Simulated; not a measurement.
**Geometry relaxation, with input and output: CH11NOSi2 (part 2 of 2)**

CH11NOSi2; RKS B3LYP-D4/def2-SVP. The input holds or restrains some coordinates. It belongs to a series of runs on one base structure; here: pulled along the bonds that form and break, towards end B.

Geometry of the input (Å):
```
Si 0.4089  0.6801  0.6518
N  1.3245  -1.1903  0.2304
O  -0.3264  0.7097  -0.7950
Si -0.5400  1.0630  -2.3448
H  1.7629  1.2459  0.6358
H  -0.2932  1.7568  1.3892
H  0.2088  -1.3288  0.9577
C  -0.8238  -0.7648  1.7147
H  1.3433  -1.5169  -0.7244
H  2.1963  -1.4286  0.6843
H  -1.1352  2.3958  -2.4344
H  0.7466  1.0254  -3.0420
H  -1.4387  0.0194  -2.8412
H  -1.7326  -0.1750  1.6157
H  -1.1967  -1.7879  1.5512
H  -0.5045  -0.7037  2.7510
```

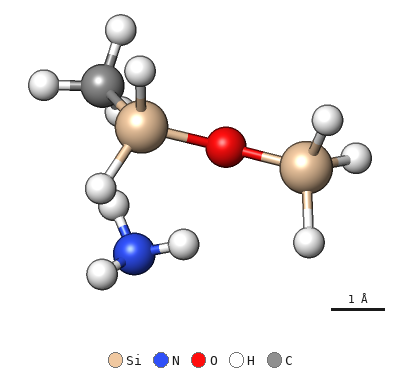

The geometry at step 8 of the log (ball-and-stick view, seen at a tilt).

Trajectory as extended XYZ, continued:
```
16
Properties=species:S:1:pos:R:3:forces:R:3 step=4 energy=-20502.29330
Si    0.1417    0.8407    0.8125    2.0858  -3.1636  -1.7522
N     1.4438   -1.6436    0.1860    0.3882  -0.9473  -0.1625
O    -0.3428    0.7128   -0.7695   -0.0920   0.0226   0.8566
Si   -0.5422    1.0622   -2.3456   -0.1294  -0.0112  -0.0950
H     1.7057    1.2194    0.6626   -1.4065  -0.7295   0.6731
H    -0.3722    1.9003    1.4697   -1.4262   2.9944   1.4624
H     0.5992   -1.5775    0.6792   -1.0376  -0.1350   0.6158
C    -0.9215   -0.5242    1.7996    2.4879  -3.2061  -1.3103
H     1.3724   -1.5343   -0.7983    0.3208   0.2869  -0.6584
H     2.2742   -1.4432    0.6941    0.6656   0.2789  -0.0171
H    -1.1429    2.4092   -2.4477   -0.1274   0.2259  -0.2567
H     0.7580    1.0263   -3.0549    0.1501   0.0122  -0.1909
H    -1.4478    0.0145   -2.8611   -0.1480  -0.0459  -0.3733
H    -1.8567   -0.0989    1.6368   -2.2487   1.2198   0.6516
H    -1.1484   -1.6884    1.5378    0.9974   2.4522  -0.2809
H    -0.5202   -0.6750    2.7989   -0.4800   0.7455   0.8379
16
Properties=species:S:1:pos:R:3:forces:R:3 step=5 energy=-20503.10240
Si    0.1165    0.8178    0.8344    0.7629  -0.3591  -0.7621
N     1.5131   -1.8226    0.1529    0.8044  -0.5470  -0.5473
O    -0.3482    0.7060   -0.7557   -0.0841  -0.0658   0.5436
Si   -0.5477    1.0614   -2.3396   -0.0580  -0.0019  -0.1099
H     1.6341    1.1748    0.7015   -0.8563  -0.7976   0.6166
H    -0.4054    1.9884    1.5017   -0.4228   0.9803   0.2610
H     0.6575   -1.6632    0.6311   -0.7270  -0.0260   0.5074
C    -0.9165   -0.4804    1.8000    1.1478  -2.9600  -0.7995
H     1.3987   -1.5036   -0.8145    0.4716   0.1544   0.5217
H     2.2940   -1.4150    0.6773   -0.3252   0.0703  -0.6324
H    -1.1478    2.4167   -2.4590   -0.0593   0.0668  -0.1649
H     0.7596    1.0268   -3.0597   -0.0104   0.0082  -0.0391
H    -1.4532    0.0153   -2.8777   -0.0703   0.0330  -0.2564
H    -1.8994   -0.0707    1.6762   -0.9713   0.6621   0.6240
H    -1.1086   -1.6188    1.5089    0.8223   2.1005  -0.1838
H    -0.5464   -0.6325    2.8222   -0.4243   0.6817   0.4214
16
Properties=species:S:1:pos:R:3:forces:R:3 step=6 energy=-20503.64513
Si    0.0919    0.7970    0.8393   -0.0464   0.4134  -0.0949
N     1.5456   -1.8881    0.1255    0.9783   0.3571  -0.7061
O    -0.3729    0.6928   -0.7485    0.0053  -0.1001   0.2198
Si   -0.5580    1.0568   -2.3390   -0.0893   0.0357  -0.1700
H     1.5785    1.0219    0.8119   -0.1692  -0.4736   0.3314
H    -0.4251    2.0341    1.4755   -0.0875   0.3582  -0.0662
H     0.6749   -1.7592    0.6163   -0.1543  -0.0255   0.1375
C    -0.9024   -0.4841    1.8079    0.3465  -1.4709  -0.2829
H     1.4466   -1.4496   -0.8107    0.0612  -0.2952   0.7872
H     2.2905   -1.3716    0.6301   -0.6467  -0.3519  -0.3849
H    -1.1532    2.4168   -2.4846   -0.0195  -0.0063  -0.0563
H     0.7516    1.0262   -3.0583   -0.0042  -0.0117   0.0362
H    -1.4624    0.0277   -2.9207   -0.0207   0.0422  -0.1201
H    -1.8966   -0.0282    1.7768   -0.3563  -0.0262   0.0491
H    -1.0080   -1.5658    1.4036    0.2326   1.5990   0.5533
H    -0.6008   -0.5267    2.8748   -0.0298  -0.0442  -0.2330
16
Properties=species:S:1:pos:R:3:forces:R:3 step=7 energy=-20503.81685
Si    0.0699    0.8210    0.8222   -0.3825   0.0437  -0.0008
N     1.5179   -1.8575    0.0718    0.3770   0.0360  -0.2654
O    -0.3907    0.5665   -0.7568    0.2722   0.2154  -0.1350
Si   -0.5265    1.0457   -2.3366   -0.1456  -0.1296   0.0038
H     1.5565    0.9489    0.9491   -0.1726  -0.1394   0.0448
H    -0.5154    2.1085    1.3133    0.1216   0.1059  -0.1029
H     0.7166   -1.8503    0.7004    0.1796  -0.0005  -0.2770
C    -0.8648   -0.4726    1.8093   -0.2154  -0.6199   0.3577
H     1.2777   -1.3520   -0.7933    0.0105  -0.2272   0.5876
H     2.2811   -1.3520    0.5351   -0.2806  -0.1377  -0.2097
H    -1.1169    2.4110   -2.4402    0.0155   0.0290   0.0168
H     0.7995    1.0374   -3.0236    0.0130   0.0036   0.0476
H    -1.4293    0.0593   -2.9885    0.0016   0.0406  -0.1228
H    -1.8878   -0.0651    1.8654   -0.0822  -0.0296   0.0054
H    -0.9772   -1.5234    1.4150    0.2756   0.8819   0.1806
H    -0.5103   -0.5251    2.8574    0.0124  -0.0721  -0.1307
16
Properties=species:S:1:pos:R:3:forces:R:3 step=8 energy=-20503.88247
Si    0.0025    0.8026    0.7994   -0.1216   0.5481   0.1632
N     1.4894   -1.8490    0.0660   -0.6068   0.0510   0.0176
O    -0.4009    0.5248   -0.7987    0.1832   0.0698  -0.0179
Si   -0.4967    1.0573   -2.3737   -0.1453  -0.1396   0.1077
H     1.4825    0.8670    1.0024   -0.1209   0.0050  -0.0727
H    -0.5438    2.1550    1.1881    0.0994  -0.1680  -0.1039
H     0.7660   -1.8473    0.8115    0.8378  -0.0776  -0.7648
C    -0.8584   -0.4682    1.8752   -0.4731  -0.2938   0.1262
H     1.0938   -1.3230   -0.7359    0.3336  -0.3658   0.6864
H     2.2977   -1.3348    0.4250   -0.2185  -0.0198  -0.1323
H    -1.0701    2.4332   -2.4435    0.0206   0.0029   0.0347
H     0.8489    1.0601   -3.0207    0.0046  -0.0044   0.0555
H    -1.3922    0.1105   -3.0984    0.0445   0.0583  -0.0280
H    -1.9180   -0.1471    1.9893    0.2957  -0.1546  -0.0010
H    -0.8722   -1.4825    1.4202   -0.1155   0.3733   0.1804
H    -0.4280   -0.5587    2.8940   -0.0179   0.1152  -0.2510
16
Properties=species:S:1:pos:R:3:forces:R:3 step=9 energy=-20503.92330
Si    0.0092    0.8053    0.7907   -0.2934   0.3469  -0.2227
N     1.4529   -1.8816    0.0834   -0.0471  -0.2851   0.0034
O    -0.2795    0.4642   -0.8243    0.0437   0.0204   0.1534
Si   -0.4802    1.0584   -2.3595    0.0186  -0.0037  -0.0768
H     1.4673    0.9453    1.0575   -0.0013  -0.0819   0.0018
H    -0.6048    2.1450    1.0750    0.0469  -0.0562   0.0075
H     0.8032   -1.8563    0.8708    0.3384  -0.1162  -0.2535
C    -0.8588   -0.4694    1.8546   -0.2698  -0.0387   0.1330
H     0.9963   -1.3955   -0.6892    0.0650  -0.0396   0.1258
H     2.2717   -1.3408    0.3505    0.0407   0.0612  -0.0154
H    -1.0721    2.4260   -2.3278   -0.0314   0.0299   0.0180
H     0.8433    1.1260   -3.0436    0.0008  -0.0046  -0.0294
H    -1.3828    0.1431   -3.1153    0.0279   0.0260   0.0332
H    -1.9165   -0.1762    1.9925    0.1368  -0.0088  -0.0007
H    -0.8607   -1.4900    1.4342   -0.0462   0.1942   0.0597
H    -0.3883   -0.5035    2.8505   -0.0295  -0.0439   0.0627
16
Properties=species:S:1:pos:R:3:forces:R:3 step=10 energy=-20503.93795
Si   -0.0149    0.7827    0.7721   -0.0429   0.3149  -0.1160
N     1.5014   -1.8841    0.1352    0.1612  -0.0415   0.2400
O    -0.2983    0.4607   -0.8462    0.0342  -0.0032   0.1648
Si   -0.4902    1.0785   -2.3741   -0.0238  -0.0254  -0.0539
H     1.4498    0.8370    1.0447   -0.0534   0.0616  -0.0122
H    -0.5772    2.1407    1.0703    0.0323  -0.0535  -0.0156
H     0.9278   -1.7546    0.9770    0.3848  -0.1662  -0.4070
C    -0.8960   -0.4745    1.8444   -0.3803   0.0573   0.1707
H     0.9929   -1.4491   -0.6360    0.0319  -0.0361   0.0990
H     2.3610   -1.3393    0.2729   -0.3113  -0.1516  -0.0465
H    -1.0840    2.4469   -2.3188    0.0189   0.0064   0.0043
H     0.8304    1.1368   -3.0665   -0.0095   0.0269   0.0047
H    -1.3989    0.1775   -3.1357    0.0015   0.0100   0.0007
H    -1.9291   -0.1250    2.0301    0.1069  -0.0454  -0.0048
H    -0.9761   -1.4813    1.4042    0.0629   0.0830  -0.0080
H    -0.3983   -0.5528    2.8264   -0.0134  -0.0372  -0.0202
16
Properties=species:S:1:pos:R:3:forces:R:3 step=11 energy=-20503.94277
Si   -0.0022    0.7894    0.7652   -0.1178   0.3166  -0.1110
N     1.4917   -1.8955    0.1635    0.2039  -0.0888  -0.0185
O    -0.2782    0.4624   -0.8527    0.0267  -0.0131   0.1272
Si   -0.4893    1.0846   -2.3768    0.0127   0.0079  -0.0486
H     1.4576    0.8756    1.0442   -0.0060   0.0160  -0.0120
H    -0.5841    2.1387    1.0587    0.0227  -0.0266  -0.0105
H     0.9189   -1.7975    1.0012    0.2431  -0.1273  -0.1373
C    -0.8763   -0.4782    1.8307   -0.3302   0.0936   0.1824
H     0.9467   -1.5025   -0.6048    0.0498  -0.0272   0.0552
H     2.3078   -1.2899    0.2872   -0.1801  -0.1257  -0.0291
H    -1.0862    2.4512   -2.3123   -0.0011  -0.0013   0.0131
H     0.8260    1.1616   -3.0772   -0.0107   0.0054  -0.0035
H    -1.3983    0.1828   -3.1374    0.0051   0.0062   0.0097
H    -1.9102   -0.1406    2.0224    0.0507  -0.0184  -0.0144
H    -0.9443   -1.4773    1.3769    0.0149   0.0247  -0.0118
H    -0.3795   -0.5648    2.8111    0.0163  -0.0419   0.0090
16
Properties=species:S:1:pos:R:3:forces:R:3 step=12 energy=-20503.94575
Si   -0.0054    0.7941    0.7481   -0.0775   0.2981  -0.0166
N     1.4836   -1.9025    0.1964    0.1559  -0.1647  -0.0411
O    -0.2647    0.4487   -0.8678    0.0113   0.0058   0.0642
Si   -0.4921    1.0904   -2.3834    0.0071   0.0022  -0.0383
H     1.4518    0.8999    1.0337    0.0026   0.0087  -0.0130
H    -0.6005    2.1384    1.0316    0.0054  -0.0064  -0.0311
H     0.9451   -1.8154    1.0564    0.1847  -0.1151  -0.1125
C    -0.8697   -0.4809    1.8143   -0.2802   0.0967   0.1476
H     0.9235   -1.4820   -0.5452    0.0261  -0.0375   0.0292
H     2.3132   -1.3184    0.3059   -0.0526  -0.0430  -0.0144
H    -1.0938    2.4536   -2.2929   -0.0027  -0.0045   0.0129
H     0.8155    1.1847   -3.0952   -0.0060   0.0005  -0.0011
H    -1.4044    0.1946   -3.1465    0.0049   0.0053   0.0064
H    -1.8859   -0.1276    2.0546   -0.0046  -0.0001   0.0089
H    -0.9767   -1.4560    1.3202    0.0056  -0.0172  -0.0221
H    -0.3396   -0.6217    2.7698    0.0199  -0.0289   0.0211
```

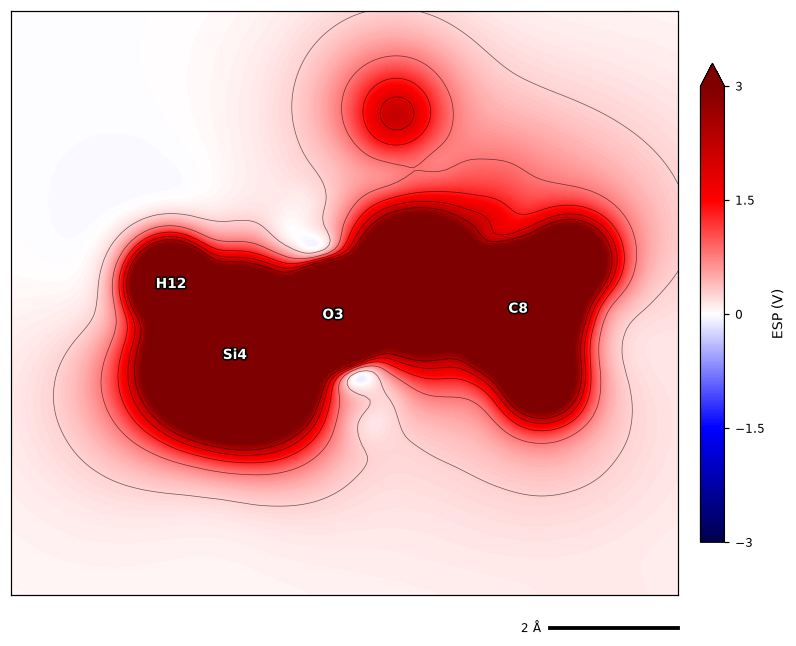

Electrostatic potential on the plane of atoms O3, Si4 and H12. The section cuts through O, Si, C and H sites. The potential has no marked negative region in this plane.

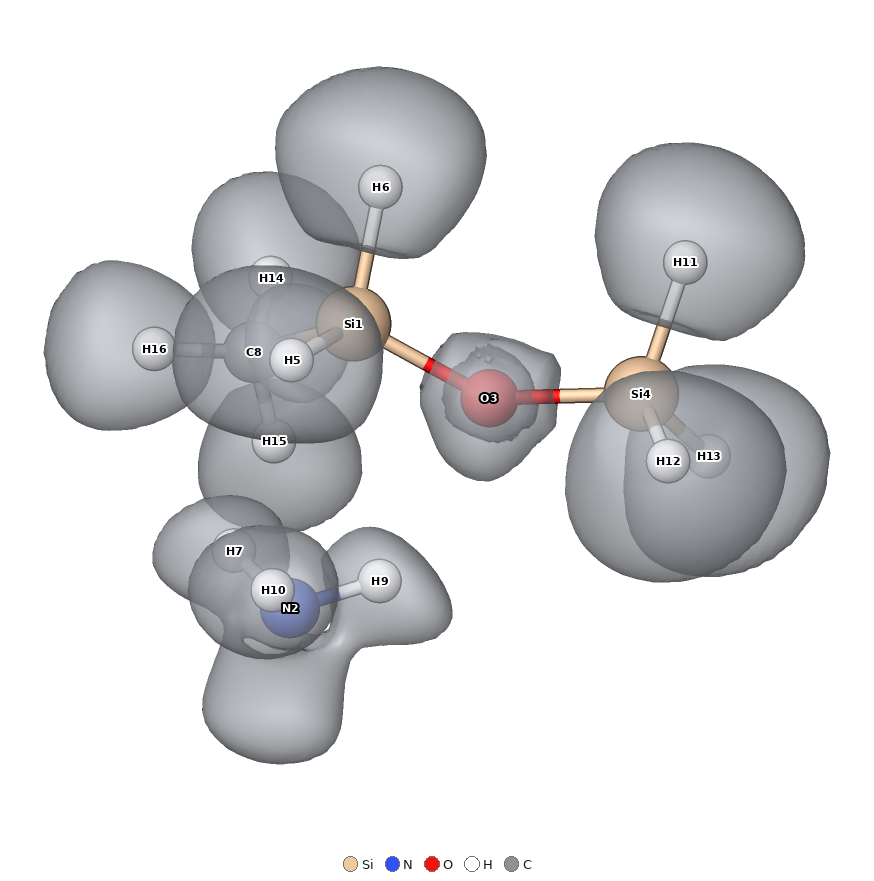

Isosurface of the ELF at 0.8 (grey), seen at a tilt. Core shells and regions of very low density are left out. Profiles from the grid: Si1···N2 (3.13 Å): the ELF is only about 0.05 between them. Si–O (1.66 Å): the ELF peaks at about 0.85 between the atoms.

Results in brief:

| quantity | value |
| --- | --- |
| outcome | converged under the restraints of the input |
| total energy | −20503.9461 eV |
| mean-field energy | −20503.4159 eV |
| largest force (length of the vector) at the end, held atoms and coordinates included | 0.331 eV/Å |
| hardware | 4 threads of Arm Neoverse N1, 16 GiB of memory available, shared host |
| wall time | 51 s (CPU time 3.2 min) |
| peak memory | 0.34 GiB |
